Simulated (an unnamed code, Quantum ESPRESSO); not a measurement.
# Conductance against width: vacuum gaps between two Pt(100) faces, part 4 of 5

How fast does transmission decay with width? The series: vacuum gaps between two Pt(100) faces.

Quantum ESPRESSO 7.5; plane-wave DFT, LDA, GBRV ultrasoft pseudopotentials; cross-check by the unnamed code with PAW datasets.

So far. Step 6 (Transmission with pwcond.x, 4.5 Å): T goes from 0.517 to 0.122, a factor of 4.2. Step 7 (The same in the unnamed code, 4.5 Å): the unnamed code finds T = 0.121 against pwcond's 0.122.

## 8. SCF with pw.x, 5.5 Å

Level of this step: plane-wave DFT, LDA, GBRV ultrasoft pseudopotentials (Quantum ESPRESSO 7.5).

Input file j2.scf.in:

```
&control
  prefix = 'j2.scf'
  outdir = './out'
  pseudo_dir = './pseudo'
  calculation = 'scf'
  tprnfor = .true.
/
&system
  ibrav = 0
  nat = 16
  ntyp = 1
  ecutwfc = 40
  ecutrho = 200
  occupations = 'smearing'
  smearing = 'mv'
  degauss = 0.01
/
&electrons
  conv_thr = 1e-07
  mixing_beta = 0.25
  electron_maxstep = 120
  mixing_mode = 'local-TF'
/
ATOMIC_SPECIES
  Pt  195.0840  pt_lda_v1.4.uspp.F.UPF
CELL_PARAMETERS angstrom
  2.80721392131059 0.00000000000000 0.00000000000000
  0.00000000000000 2.80721392131059 0.00000000000000
  0.00000000000000 0.00000000000000 35.27500000000000
ATOMIC_POSITIONS crystal
  Pt  0.000000000000 0.000000000000 0.000000000000
  Pt  0.500000000000 0.500000000000 0.056272147413
  Pt  0.000000000000 0.000000000000 0.112544294826
  Pt  0.500000000000 0.500000000000 0.168816442240
  Pt  0.000000000000 0.000000000000 0.225088589653
  Pt  0.500000000000 0.500000000000 0.281360737066
  Pt  0.000000000000 0.000000000000 0.337632884479
  Pt  0.500000000000 0.500000000000 0.393905031892
  Pt  0.000000000000 0.000000000000 0.549822820695
  Pt  0.500000000000 0.500000000000 0.606094968108
  Pt  0.000000000000 0.000000000000 0.662367115521
  Pt  0.500000000000 0.500000000000 0.718639262934
  Pt  0.000000000000 0.000000000000 0.774911410347
  Pt  0.500000000000 0.500000000000 0.831183557760
  Pt  0.000000000000 0.000000000000 0.887455705174
  Pt  0.500000000000 0.500000000000 0.943727852587
K_POINTS automatic
  8 8 1 0 0 0
```

Launch:

```bash
$ OMP_NUM_THREADS=1 mpirun -n 4 pw.x -nk 4 -in j2.scf.in > j2.scf.out
```

Numbers of over 12 decimals in the logs are rounded to 6 here.

The program printed:

```text
[banner, memory and clock lines left out]
Program PWSCF v.7.5 starts
[...]
Message from routine setup:
[...]
number of electrons       =       256.00
     number of Kohn-Sham states=          154
     kinetic-energy cutoff     =      40.0000  Ry
     charge density cutoff     =     200.0000  Ry
[...]
number of k points=    15  Marzari-Vanderbilt smearing, width (Ry)=  0.0100
[...]
Dense  grid:    89297 G-vectors     FFT dimensions: (  24,  24, 320)
[...]
negative rho (up, down):  3.065E+00 0.000E+00
     Starting wfcs are  192 randomized atomic wfcs
[...]
negative rho (up, down):  2.916E+00 0.000E+00
[...]
estimated scf accuracy    <      30.87606708 Ry
[...]
negative rho (up, down):  2.691E+00 0.000E+00
[...]
estimated scf accuracy    <      13.12527600 Ry
[...]
negative rho (up, down):  2.828E+00 0.000E+00
[...]
estimated scf accuracy    <       2.27493223 Ry
[...]
negative rho (up, down):  2.691E+00 0.000E+00
[...]
estimated scf accuracy    <      13.12481687 Ry
[...]
negative rho (up, down):  2.755E+00 0.000E+00
[...]
estimated scf accuracy    <       0.42970288 Ry
[...]
negative rho (up, down):  2.780E+00 0.000E+00
[...]
estimated scf accuracy    <       0.34716039 Ry
[...]
negative rho (up, down):  2.822E+00 0.000E+00
[...]
estimated scf accuracy    <       0.10645943 Ry
[...]
negative rho (up, down):  2.848E+00 0.000E+00
[...]
estimated scf accuracy    <       0.02346496 Ry
[...]
negative rho (up, down):  2.849E+00 0.000E+00
[...]
estimated scf accuracy    <       0.06946045 Ry
[...]
negative rho (up, down):  2.849E+00 0.000E+00
[...]
estimated scf accuracy    <       0.00316179 Ry
[...]
negative rho (up, down):  2.850E+00 0.000E+00
[...]
estimated scf accuracy    <       0.00399714 Ry
[...]
negative rho (up, down):  2.850E+00 0.000E+00
[...]
estimated scf accuracy    <       0.00165482 Ry
[...]
negative rho (up, down):  2.850E+00 0.000E+00
[...]
estimated scf accuracy    <       0.00000944 Ry
[...]
negative rho (up, down):  2.850E+00 0.000E+00
[...]
estimated scf accuracy    <       0.00000126 Ry
[...]
negative rho (up, down):  2.850E+00 0.000E+00
[...]
estimated scf accuracy    <       0.00000139 Ry
[...]
negative rho (up, down):  2.850E+00 0.000E+00
[...]
the Fermi energy is    18.3678 ev
!    total energy              =   -3372.61531997 Ry
     estimated scf accuracy    <       0.00000006 Ry
     smearing contrib. (-TS)   =      -0.00025033 Ry
     internal energy E=F+TS    =   -3372.61506965 Ry
[...]
one-electron contribution =   -3666.69343775 Ry
     hartree contribution      =    2029.82230136 Ry
     xc contribution           =    -907.56408636 Ry
     ewald contribution        =    -828.17984690 Ry
     convergence has been achieved in  16 iterations
     negative rho (up, down):  2.850E+00 0.000E+00
[...]
Total force =     0.068998     Total SCF correction =     0.002037
[...]
```

This step gave:

```
free energy  : -45886.7691 eV
Fermi energy : 18.37 eV
```

## 9. Transmission with pwcond.x, 5.5 Å

Input file j2.cond.in:

```
&inputcond
  outdir = './out'
  prefixt = 'j2.scf'
  tran_file = 'j2.cond.dat'
  bdl = 2.8284271247
  bds = 12.5658396506
  ikind = 1
  ewind = 4.0
  epsproj = 1e-05
  nz1 = 7
  energy0 = 0.4
  denergy = -0.4
/
15
  0.00000000 0.00000000 0.01562500
  0.00000000 0.12500000 0.06250000
  0.00000000 0.25000000 0.06250000
  0.00000000 0.37500000 0.06250000
  0.00000000 0.50000000 0.03125000
  0.12500000 0.12500000 0.06250000
  0.12500000 0.25000000 0.12500000
  0.12500000 0.37500000 0.12500000
  0.12500000 0.50000000 0.06250000
  0.25000000 0.25000000 0.06250000
  0.25000000 0.37500000 0.12500000
  0.25000000 0.50000000 0.06250000
  0.37500000 0.37500000 0.06250000
  0.37500000 0.50000000 0.06250000
  0.50000000 0.50000000 0.01562500
3
```

Launch:

```bash
$ OMP_NUM_THREADS=1 mpirun -n 4 pwcond.x -in j2.cond.in > j2.cond.out
```

The program printed:

```text
[banner, memory and clock lines left out]
Program PWCOND v.7.5 starts
[citation notice left out]

[...]
./out/j2.scf.save/

[...]
negative rho (up, down):  2.850E+00 0.000E+00
     Reading collected, re-writing distributed wavefunctions

===== INPUT FILE containing all the regions =====

     GEOMETRY:

     lattice parameter (alat)  =       5.3049  a.u.
     the volume                =    1875.9214 (a.u.)^3
     the cross section         =      28.1416 (a.u.)^2
     l of the unit cell        =      12.5658 (alat)
[...]
2 -->     3     0.00000     0.00000
    2 -->     4     0.00000     0.00000
   Total T_j, R_j =    0.00005  0.99995

    3 -->     1     0.00000     0.00000
    3 -->     2     0.00000     0.00000
    3 -->     3     0.00008     0.99992
    3 -->     4     0.00000     0.00000
   Total T_j, R_j =    0.00008  0.99992

    4 -->     1     0.00000     0.00000
    4 -->     2     0.00000     0.00000
    4 -->     3     0.00000     0.00000
    4 -->     4     0.00008     0.99992
   Total T_j, R_j =    0.00008  0.99992

E-Ef(ev), T(x2 spins) =   -0.4000000   0.0004994
   T_tot     0.40000      0.28525E-01
   T_tot     0.00000      0.31421E-01
   T_tot    -0.40000      0.42534E-01

[...]
```

Read from the output:

| Property | Result |
| --- | --- |
| transmission at the Fermi level, one spin | 0.01571 |
| conductance | 0.01571 G₀ |

Per spin; mean over the k mesh across the current. Table of transmission, zone mean by energy, zero at the Fermi level:

```tsv
energy (eV)	transmission, zone mean
-0.400	0.0213
0.000	0.0157
0.400	0.0143
```

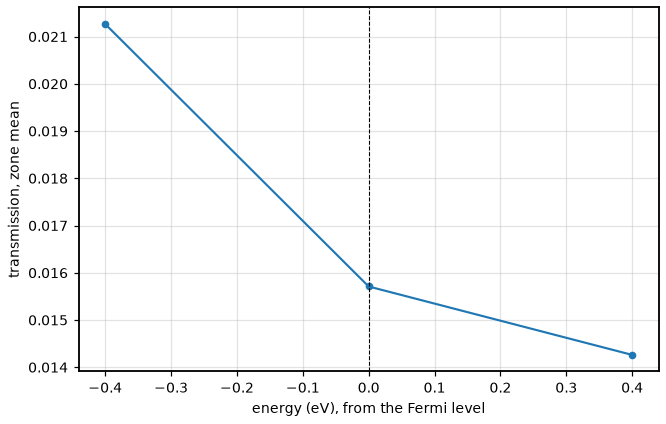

Transmission, zone mean, plotted against energy.

At 0.000 eV; k in fractions of b1, b2. Transmission by k point:

```tsv
k1	k2	weight	t	channels
0	0	0.01562	0.0752	4
0	0.125	0.0625	0.0742	2
0	0.25	0.0625	0.02739	3
0	0.375	0.0625	0.01068	4
0	0.5	0.03125	7.00e-7	2
0.125	0.125	0.0625	0.04598	2
0.125	0.25	0.125	0.02382	2
0.125	0.375	0.125	0.004841	2
0.125	0.5	0.0625	5.60e-4	4
0.25	0.25	0.0625	0.01156	2
0.25	0.375	0.125	0.001961	2
0.25	0.5	0.0625	4.63e-4	4
0.375	0.375	0.0625	4.55e-4	2
0.375	0.5	0.0625	0	0
0.5	0.5	0.01562	2.02e-4	4
```

The run is unpolarised; a magnetic state was not tried, may lie lower and would change T.

T goes from 0.122 to 0.0157, a factor of 7.7.

## 10. The same in the unnamed code, 5.5 Å

Level of this step: plane-wave DFT, LDA, unnamed-code PAW (unnamed code).

Input file input.yaml:

```yaml
crystal:
  lattice:
    - [2.8072139213, 0.0, 0.0]
    - [0.0, 2.8072139213, 0.0]
    - [0.0, 0.0, 35.275]
  atoms:
    - { symbol: Pt, position: [0.0, 0.0, 0.0] }
    - { symbol: Pt, position: [0.5, 0.5, 0.0562721474] }
    - { symbol: Pt, position: [0.0, 0.0, 0.1125442948] }
    - { symbol: Pt, position: [0.5, 0.5, 0.1688164422] }
    - { symbol: Pt, position: [0.0, 0.0, 0.2250885897] }
    - { symbol: Pt, position: [0.5, 0.5, 0.2813607371] }
    - { symbol: Pt, position: [0.0, 0.0, 0.3376328845] }
    - { symbol: Pt, position: [0.5, 0.5, 0.3939050319] }
    - { symbol: Pt, position: [0.0, 0.0, 0.5498228207] }
    - { symbol: Pt, position: [0.5, 0.5, 0.6060949681] }
    - { symbol: Pt, position: [0.0, 0.0, 0.6623671155] }
    - { symbol: Pt, position: [0.5, 0.5, 0.7186392629] }
    - { symbol: Pt, position: [0.0, 0.0, 0.7749114103] }
    - { symbol: Pt, position: [0.5, 0.5, 0.8311835578] }
    - { symbol: Pt, position: [0.0, 0.0, 0.8874557052] }
    - { symbol: Pt, position: [0.5, 0.5, 0.9437278526] }
kpoints:
  mp_grid: { grid: [8, 8, 1] }
hamiltonian:
  xc: lda
scf:
  occupations: { method: fermi_dirac, width: 0.1 }
  convergence: { dr2_threshold: 1.0e-08 }
output:
  transmission: { leads: [[0, 2]], e_range: [-0.4, 0.4], de: 0.4, kmesh: [8, 8] }
  write_potential: true
  write_density: true
  volumetric_format: npy
```

Launch:

```bash
$ dft run input.yaml --threads 4 --pin off --max-ram 16384MiB --backend cpu --events-out ev --progress --plain --runs-dir out
```

The program printed:

```text
[...]
Crystal: 16 atoms, lattice volume = 277.983 Å³
Basis set: ecut = 420 eV, 5505 PW (Γ)
Bands: 173, of which v1, the nominal top of the filled ones, is band 144 counted from 1 (143 counted from 0)
Symmetry: 16 space group operations
[...]
k-points: 15 of 64
[...]
k-point 14: bands = [... 140 lower, 19.5946, 19.5946, 20.1010, 20.1010, 21.1781, 21.1781, 21.8037, 21.8037, ... 25 higher]
--- Transmission ---
  basis      : 69 plane waves across, 64 finite elements along
  points     : 15, standing for a mesh of 8 x 8
[...]
channels       : 2.375000e0 a spin
[...]
slowest decay  : 0.0676 /Å at (0.5000, 0.3750)
  junction   : crystal 0 to crystal 0, -0.29 to 31.01 Å
    transmission   : 1.577019e-2 a spin
[...]
[key lines of the parts left out:]
SCF converged after 13 iterations
Free energy (F): -195916.958015 eV
Fermi energy:    19.089921 eV
```

It took 24 s on 4 threads; peak memory 1.3 GiB.

Read from the output:

- free energy: -195916.9580 eV
- energy at zero smearing: -195916.4790 eV
- smearing term TS: 0.9580 eV
- Fermi energy: 19.09 eV
- transmission at the Fermi level, one spin: 0.01577
- step of the lead's Hamiltonian over a period: 3.1 meV

Per spin; mean over the k mesh across the current. Transmission, zone mean against energy, zero at the Fermi level:

```tsv
energy (eV)	transmission, zone mean
-0.400	0.0212
0.000	0.0158
0.400	0.0146
```

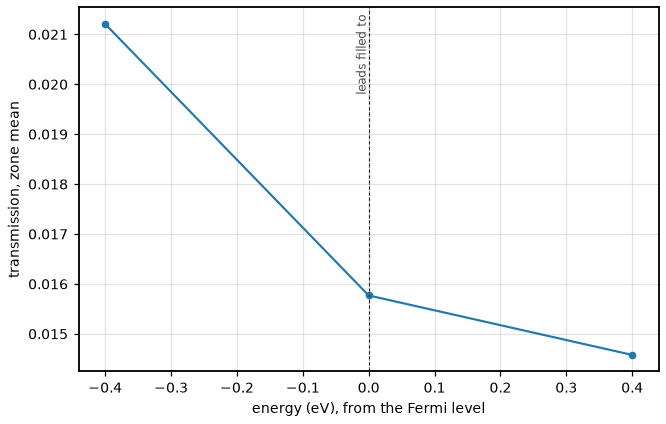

Transmission, zone mean, plotted against energy.

The unnamed code finds T = 0.0158 against pwcond's 0.0157.

## 11. Ground state, 6.5 Å

Level of this step: plane-wave DFT, LDA, GBRV ultrasoft pseudopotentials (Quantum ESPRESSO 7.5).

Input file j3.scf.in:

```
&control
  prefix = 'j3.scf'
  outdir = './out'
  pseudo_dir = './pseudo'
  calculation = 'scf'
  tprnfor = .true.
/
&system
  ibrav = 0
  nat = 16
  ntyp = 1
  ecutwfc = 40
  ecutrho = 200
  occupations = 'smearing'
  smearing = 'mv'
  degauss = 0.01
/
&electrons
  conv_thr = 1e-07
  mixing_beta = 0.25
  electron_maxstep = 120
  mixing_mode = 'local-TF'
/
ATOMIC_SPECIES
  Pt  195.0840  pt_lda_v1.4.uspp.F.UPF
CELL_PARAMETERS angstrom
  2.80721392131059 0.00000000000000 0.00000000000000
  0.00000000000000 2.80721392131059 0.00000000000000
  0.00000000000000 0.00000000000000 36.27500000000000
ATOMIC_POSITIONS crystal
  Pt  0.000000000000 0.000000000000 0.000000000000
  Pt  0.500000000000 0.500000000000 0.054720882150
  Pt  0.000000000000 0.000000000000 0.109441764300
  Pt  0.500000000000 0.500000000000 0.164162646451
  Pt  0.000000000000 0.000000000000 0.218883528601
  Pt  0.500000000000 0.500000000000 0.273604410751
  Pt  0.000000000000 0.000000000000 0.328325292901
  Pt  0.500000000000 0.500000000000 0.383046175052
  Pt  0.000000000000 0.000000000000 0.562232942798
  Pt  0.500000000000 0.500000000000 0.616953824948
  Pt  0.000000000000 0.000000000000 0.671674707099
  Pt  0.500000000000 0.500000000000 0.726395589249
  Pt  0.000000000000 0.000000000000 0.781116471399
  Pt  0.500000000000 0.500000000000 0.835837353549
  Pt  0.000000000000 0.000000000000 0.890558235700
  Pt  0.500000000000 0.500000000000 0.945279117850
K_POINTS automatic
  8 8 1 0 0 0
```

Launch:

```bash
$ OMP_NUM_THREADS=1 mpirun -n 4 pw.x -nk 4 -in j3.scf.in > j3.scf.out
```

The program printed:

```text
[banner, memory and clock lines left out]
Program PWSCF v.7.5 starts
[...]
Message from routine setup:
[...]
number of electrons       =       256.00
     number of Kohn-Sham states=          154
     kinetic-energy cutoff     =      40.0000  Ry
     charge density cutoff     =     200.0000  Ry
[...]
number of k points=    15  Marzari-Vanderbilt smearing, width (Ry)=  0.0100
[...]
Dense  grid:    91905 G-vectors     FFT dimensions: (  24,  24, 320)
[...]
negative rho (up, down):  3.047E+00 0.000E+00
     Starting wfcs are  192 randomized atomic wfcs
[...]
negative rho (up, down):  2.901E+00 0.000E+00
[...]
estimated scf accuracy    <      31.67109998 Ry
[...]
negative rho (up, down):  2.689E+00 0.000E+00
[...]
estimated scf accuracy    <      13.34931369 Ry
[...]
negative rho (up, down):  2.806E+00 0.000E+00
[...]
estimated scf accuracy    <       2.04848984 Ry
[...]
negative rho (up, down):  2.692E+00 0.000E+00
[...]
estimated scf accuracy    <      10.94018383 Ry
[...]
negative rho (up, down):  2.740E+00 0.000E+00
[...]
estimated scf accuracy    <       0.23306197 Ry
[...]
negative rho (up, down):  2.768E+00 0.000E+00
[...]
estimated scf accuracy    <       0.09892820 Ry
[...]
negative rho (up, down):  2.811E+00 0.000E+00
[...]
estimated scf accuracy    <       0.13575986 Ry
[...]
negative rho (up, down):  2.831E+00 0.000E+00
[...]
estimated scf accuracy    <       0.00811751 Ry
[...]
negative rho (up, down):  2.831E+00 0.000E+00
[...]
estimated scf accuracy    <       0.04190319 Ry
[...]
negative rho (up, down):  2.830E+00 0.000E+00
[...]
estimated scf accuracy    <       0.00209745 Ry
[...]
negative rho (up, down):  2.831E+00 0.000E+00
[...]
estimated scf accuracy    <       0.00270215 Ry
[...]
negative rho (up, down):  2.831E+00 0.000E+00
[...]
estimated scf accuracy    <       0.00099291 Ry
[...]
negative rho (up, down):  2.831E+00 0.000E+00
[...]
estimated scf accuracy    <       0.00003080 Ry
[...]
negative rho (up, down):  2.831E+00 0.000E+00
[...]
estimated scf accuracy    <       0.00000179 Ry
[...]
negative rho (up, down):  2.831E+00 0.000E+00
[...]
estimated scf accuracy    <       0.00000035 Ry
[...]
negative rho (up, down):  2.831E+00 0.000E+00
[...]
the Fermi energy is    17.6980 ev
!    total energy              =   -3372.61430301 Ry
     estimated scf accuracy    <       0.00000006 Ry
     smearing contrib. (-TS)   =      -0.00034310 Ry
     internal energy E=F+TS    =   -3372.61395991 Ry
[...]
one-electron contribution =   -5633.77444837 Ry
     hartree contribution      =    3007.05634367 Ry
     xc contribution           =    -907.56730963 Ry
     ewald contribution        =     161.67145442 Ry
     convergence has been achieved in  16 iterations
     negative rho (up, down):  2.831E+00 0.000E+00
[...]
Total force =     0.070193     Total SCF correction =     0.001595
[...]
```

Read from the output:

* free energy: -45886.7552 eV
* Fermi energy: 17.70 eV

(Part 4 of 5 ends here.)

[Logs are printed without paths, hosts, clocks, repeated set-up lines and the standing remarks that a program may print on its own settings, such as how far it seeks lower states.]

[Hosts, paths, dates, database ids (printed as entryN), source tags and the programs' standing remarks are cut or masked in the printed files.]

[Maps of the electrostatic potential energy from the unnamed code leave out the sawtooth potential of an applied field or a dipole correction, so their vacuum need not be flat; planar profiles and work functions include it.]
